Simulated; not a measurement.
# CH5F2NSn: vertical energies of changing the electron count, by script

What does it cost to change the electron count of CH5F2NSn? Aim: vertical energies of changing the electron count, for CH5F2NSn, run from a script. SMILES: [CH3][Sn]([NH2])([F])[F].

Program: an electronic-structure code, driven from Python. Level of theory: MP2/def2-SVPD. These are calculated values, not measurements.

## Step 1: Starting point

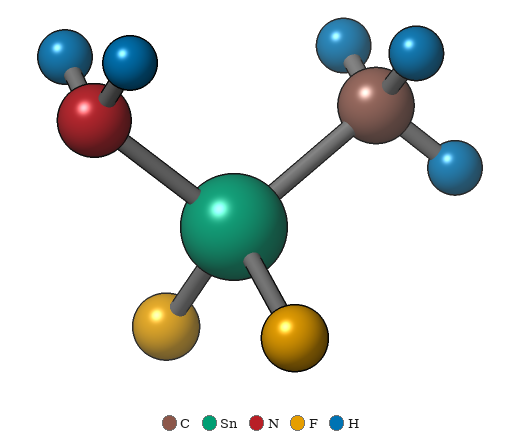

The starting structure, viewed from a chosen angle; carbon brown, tin teal, nitrogen red, fluorine amber, hydrogen blue.

No structure file is read: the coordinates are typed or built in the script.

## Step 2: Script

ch5f2nsn.py reads:

```python
"""Vertical ionisation energy and electron affinity of CH5F2NSn."""

import dft as az
from ase import Atoms


def total_energy(molecule, charge=0, unpaired=0):
    calc = molecule.calculation().basis(gaussian="def2-SVPD").correlation("MP2", electrons="valence")
    if charge:
        calc = calc.charge(charge)
    if unpaired:
        calc = calc.spin("collinear", total=unpaired)
    report = calc.run(threads=1).report
    if report["published_state_doubts"]:
        print("  doubts:", report["published_state_doubts"])
    return report["free_energy_ev"]

atoms = Atoms(["C", "Sn", "N", "F", "F", "H", "H", "H", "H", "H"], positions=[
    [-1.4102, -0.451, 0.1004],
    [0.3523, 0.4778, -0.6285],
    [1.8622, 0.0153, 0.646],
    [0.8335, -0.1987, -2.4018],
    [0.1466, 2.4027, -0.731],
    [-1.6872, 0.0033, 1.099],
    [-1.3093, -1.5052, 0.1427],
    [-2.2512, -0.1395, -0.6092],
    [1.6118, 0.3712, 1.6466],
    [1.9346, -1.0272, 0.7386],
])
ch5f2nsn = az.Crystal.molecule_from_ase(atoms)

# delta-SCF style differences, no relaxation
parent = total_energy(ch5f2nsn, 0, 0)
cation = total_energy(ch5f2nsn, 1, 1)
print(f"E(N)   = {parent:.5f} eV")
print(f"E(N-1) = {cation:.5f} eV  (1 unpaired)")
print(f"vertical ionisation energy {cation - parent:.3f} eV")
anion = total_energy(ch5f2nsn, -1, 1)
print(f"E(N+1) = {anion:.5f} eV  (1 unpaired)")
print(f"vertical electron affinity {parent - anion:.3f} eV" + ("" if anion < parent else " (unbound in this basis)"))
print(f"fundamental gap IP - EA = {cation + anion - 2 * parent:.3f} eV")
```

## Step 3: The calls as engine input

The engine receives this input (first run):

```yaml
crystal:
  periodic: [false, false, false]
  atoms:
    - { symbol: C, position_ang: [-1.4102, -0.451, 0.1004] }
    - { symbol: Sn, position_ang: [0.3523, 0.4778, -0.6285] }
    - { symbol: "N", position_ang: [1.8622, 0.0153, 0.646] }
    - { symbol: F, position_ang: [0.8335, -0.1987, -2.4018] }
    - { symbol: F, position_ang: [0.1466, 2.4027, -0.731] }
    - { symbol: H, position_ang: [-1.6872, 0.0033, 1.099] }
    - { symbol: H, position_ang: [-1.3093, -1.5052, 0.1427] }
    - { symbol: H, position_ang: [-2.2512, -0.1395, -0.6092] }
    - { symbol: H, position_ang: [1.6118, 0.3712, 1.6466] }
    - { symbol: H, position_ang: [1.9346, -1.0272, 0.7386] }
basis:
  gaussian:
    orbitals: def2-SVPD
correlation:
  method: mp2
  electrons: valence
```

## Step 4: The run

Run with:

```sh
$ python ch5f2nsn.py
```

Log:

```text
E(N)   = -13827.60520 eV
E(N-1) = -13817.32338 eV  (1 unpaired)
vertical ionisation energy 10.282 eV
E(N+1) = -13827.31835 eV  (1 unpaired)
vertical electron affinity -0.287 eV (unbound in this basis)
fundamental gap IP - EA = 10.569 eV
```

Wall time 33 s (1 thread of Arm Neoverse V2, shared host); peak memory 0.58 GiB.

## Step 5: What changed from run to run

The engine's inputs for the other runs:

Run 2, against run 1:

```diff
@@ -16,0 +17,4 @@
+magnetization:
+  spin_polarized: true
+  initial_magnetization: 1.0
+total_charge: 1.0
```

Run 3, against run 1:

```diff
@@ -16,0 +17,4 @@
+magnetization:
+  spin_polarized: true
+  initial_magnetization: 1.0
+total_charge: -1.0
```

## Step 6: The runs side by side

One row for each of the 3 runs:

```csv
run,system,unpaired or total moment,energy (eV),<S²>,iterations in all,CPU time (s)
1,CH5F2NSn,not set,-13827.6052,0.00,15,6.2
2,"CH5F2NSn, charge +1",1,-13817.3234,0.77,23,12
3,"CH5F2NSn, charge -1",1,-13827.3183,0.76,30,14
```

Totals carry meaning only in balanced differences at one level of theory.

## Step 7: Outcome

| quantity | value |
| --- | --- |
| vertical ionisation energy | 10.282 eV |
| vertical electron affinity | -0.287 eV |
| runs compared | 3 |

The ionisation energy is a difference of two total energies at the neutral geometry. The added electron isn't bound in this basis, so the negative affinity reflects the basis as much as the molecule. At this unrelaxed geometry removing an electron costs 10.28 eV and an added one is unbound in this basis (by 0.29 eV). Notes:
- The geometry is a force-field or estimated start, not a minimum of this method, and the basis set is short of its limit. All parts are taken at fixed geometry, without zero-point energy. At an unrelaxed start these energies can be a whole eV from those at the minimum, and a small affinity can change sign.
- def2 sets replace the cores of elements past krypton by effective core potentials.
- A negative electron affinity means that the anion is unbound here; its size hangs on the basis and tends to about zero as the basis grows, and so does its part in any gap built on it.
